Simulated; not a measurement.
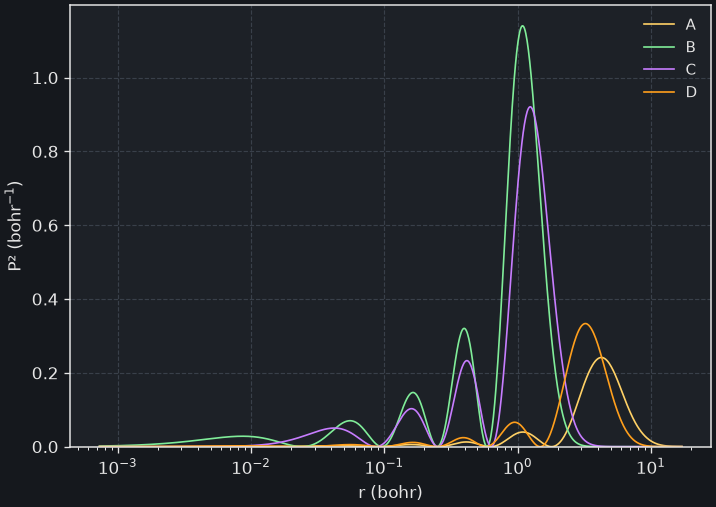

System: atomic thulium (Tm), configuration [Xe] 4f12.5 6s2 6p0.5. Computed with the in-house radial solver: scalar-relativistic Kohn-Sham, r2SCAN, spin-unpolarised, spherical densities, finite nucleus.

```
Z 69
configuration [Xe] 4f12.5 6s2 6p0.5
relativity scalar-relativistic
functional r2scan,r2scan
spin unpolarised
nucleus finite rms 5.2256 fm
c 137.035999084
```

The plot shows the radial probability densities P² of 5s, 6s, 6p and 5p.

### Which curve belongs to which orbital?

A is 6p; B is 5s; C is 5p; D is 6s. 5s: outer maximum at 1.09 bohr, ⟨r⟩ = 1.22 bohr, 4 nodes, eigenvalue −58.7 eV; 5p: outer maximum at 1.24 bohr, ⟨r⟩ = 1.45 bohr, 3 nodes, eigenvalue −31.2 eV; 6s: outer maximum at 3.22 bohr, ⟨r⟩ = 3.82 bohr, 5 nodes, eigenvalue −4.97 eV; 6p: outer maximum at 4.26 bohr, ⟨r⟩ = 5.14 bohr, 4 nodes, eigenvalue −1.64 eV.

The run behind this took 0.17 s of wall time on one thread (processor not recorded).
